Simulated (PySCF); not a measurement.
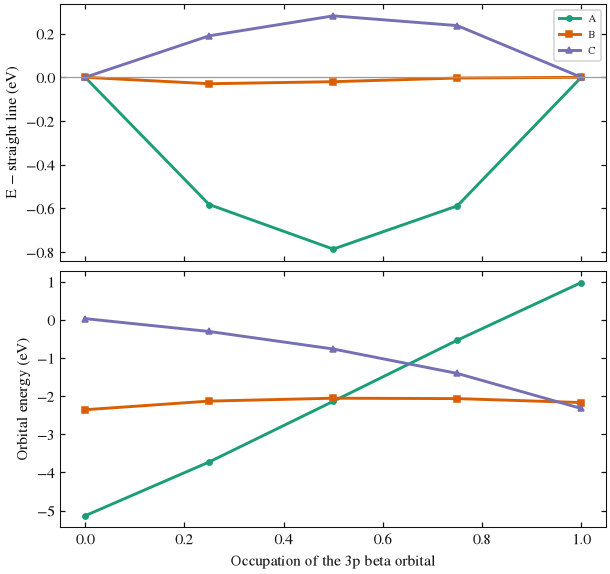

One 3p beta orbital of S⁻ ([Ne] 3s² 3p⁵) is emptied in steps. The plot gives the energy less the straight line between the integer ends; the lower panel gives the orbital energy. PySCF, aug-cc-pV(T+d)Z, non-relativistic, unrestricted single determinants, no spin-orbit coupling. The curves are HF, r2SCAN and wB97X in some order.

Which curve is which method, and what does its shape mean?

A is r2SCAN: convex (delocalisation error), largest departure −0.79 eV, removal energy 2.123 eV, orbital energy from 0.977 eV when full to −5.14 eV when empty; B is wB97X: S-shaped, convex at low filling and concave at high, largest departure −0.029 eV, removal energy 2.121 eV, orbital energy from −2.17 eV when full to −2.36 eV when empty; C is HF: concave (localisation error), largest departure 0.28 eV, removal energy 0.8890 eV, orbital energy from −2.32 eV when full to 0.0303 eV when empty. The measured removal energy is 2.077 eV. The exact energy is a straight line between whole electron numbers.

Time and hardware: 3 timed runs behind this needed 0.64 to 3.9 s of wall time each, on one thread of Arm Neoverse V1. The hosts were shared with other jobs, which can slow a run.
